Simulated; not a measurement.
```json
{"atom": "B", "x (Å)": "-0.2845", "y (Å)": "-0.0608", "z (Å)": "0.5931"}
{"atom": "Si", "x (Å)": "1.3074", "y (Å)": "-0.5188", "z (Å)": "1.7389"}
{"atom": "N", "x (Å)": "-0.1311", "y (Å)": "0.1579", "z (Å)": "-0.7646"}
{"atom": "C", "x (Å)": "-1.1691", "y (Å)": "0.4925", "z (Å)": "-1.7149"}
{"atom": "H", "x (Å)": "0.7865", "y (Å)": "0.0865", "z (Å)": "-1.1791"}
{"atom": "H", "x (Å)": "-1.3924", "y (Å)": "0.0339", "z (Å)": "1.0469"}
{"atom": "H", "x (Å)": "2.5695", "y (Å)": "-0.5737", "z (Å)": "0.9387"}
{"atom": "H", "x (Å)": "1.5142", "y (Å)": "0.4847", "z (Å)": "2.8229"}
{"atom": "H", "x (Å)": "1.1464", "y (Å)": "-1.8452", "z (Å)": "2.4021"}
{"atom": "H", "x (Å)": "-1.2496", "y (Å)": "-0.2658", "z (Å)": "-2.4995"}
{"atom": "H", "x (Å)": "-0.9747", "y (Å)": "1.4573", "z (Å)": "-2.1929"}
{"atom": "H", "x (Å)": "-2.1226", "y (Å)": "0.5515", "z (Å)": "-1.1916"}
```

The reactant side of a reaction path; geometry: PBE0-D4/def2-TZVP.

The calculation used RKS PBE0-D4/def2-TZVPP.

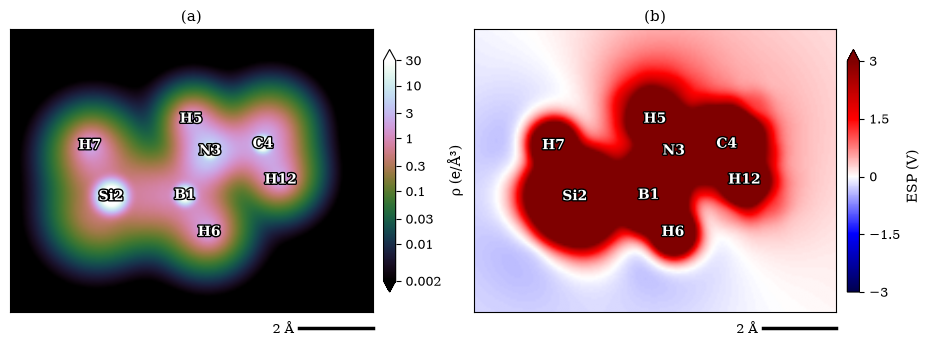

CH8BNSi. (a) total electron density; (b) molecular electrostatic potential on the plane of atoms B1, N3 and C4.

What do the fields say about this system?

Answer.
- Atoms in the plane: B, Si, N, C and H.
- B–N (1.38 Å): the density is about 2 e/Å³ at the midpoint.
- C–N (1.45 Å): the density is about 2 e/Å³ at the midpoint.
- Si–B (2.01 Å): the density is about 0.8 e/Å³ at the midpoint.
- N–H (1.01 Å): ρ at the midpoint is about 3 e/Å³.
- C–H (1.09 Å): the density is about 2 e/Å³ at the midpoint.
- Outside the dense part of the molecule the potential is most negative (−0.4 V) near H8, which lies off the plane.

The PBE0-D4/def2-TZVPP run behind this (12 atoms in its input) took 6.5 s (wall time) on 4 threads of AMD EPYC. The command was `dft run in.yaml --threads 4 --pin off --events-out ev --progress --plain --max-ram 9574MiB`. The host was shared, and the program was a development build.
